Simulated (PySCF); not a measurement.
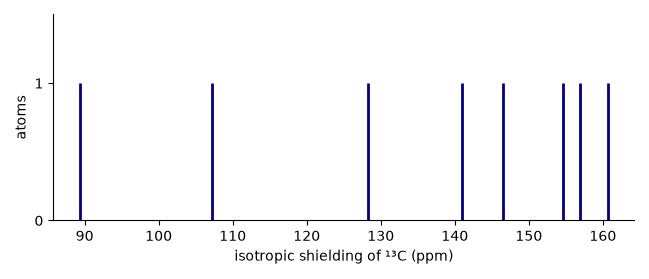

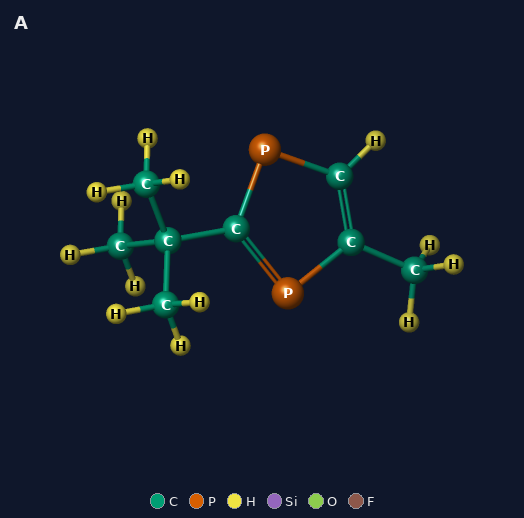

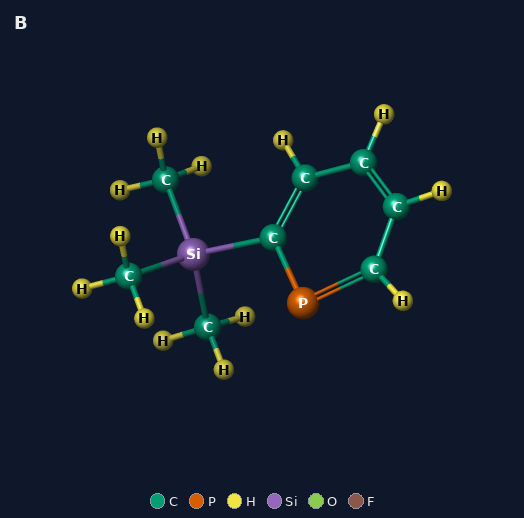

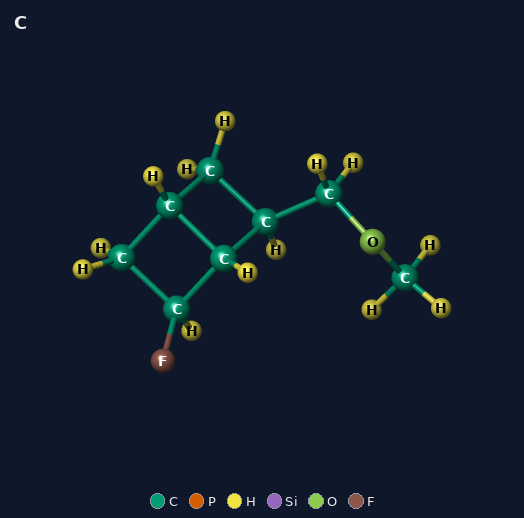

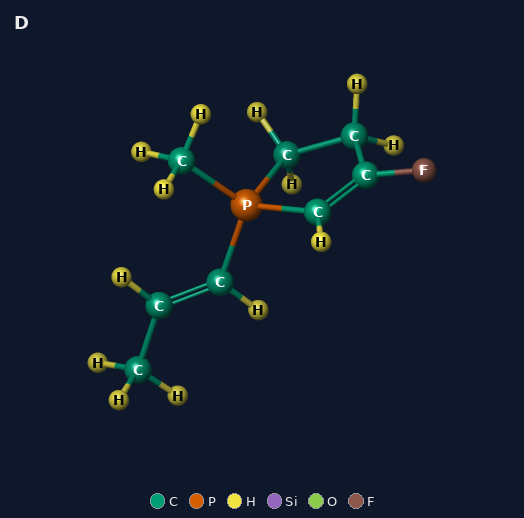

The sticks are computed shieldings of one of the molecules, for one fixed geometry (GFN2-xTB) with near-equal lines merged to their mean. Low shielding means a high chemical shift. Method: GIAO PBE0/pcSseg-1 NMR shielding, non-relativistic, gas phase (PySCF 2.14.0).

### Which molecule gives this pattern?

C, `COC[C@@H]1C[C@H]2C[C@H](F)[C@@H]12`. Its 8 C atoms give lines at 89.3, 107.2, 128.3, 140.9, 146.6, 154.6, 156.9, 160.7 ppm.

The geometry is semi-empirical. Around P, Si such bond lengths and angles can be off by a tenth of an ångström or more and by several degrees, and values that hang on the shape move with them.

Time and hardware: 4 timed runs behind this (PBE0/pcSseg-1 NMR shielding; inputs of 23 atoms) needed 63 to 77 s of wall time each, on one thread of Arm Neoverse V1 or Arm Neoverse V2. The hosts were shared with other jobs.
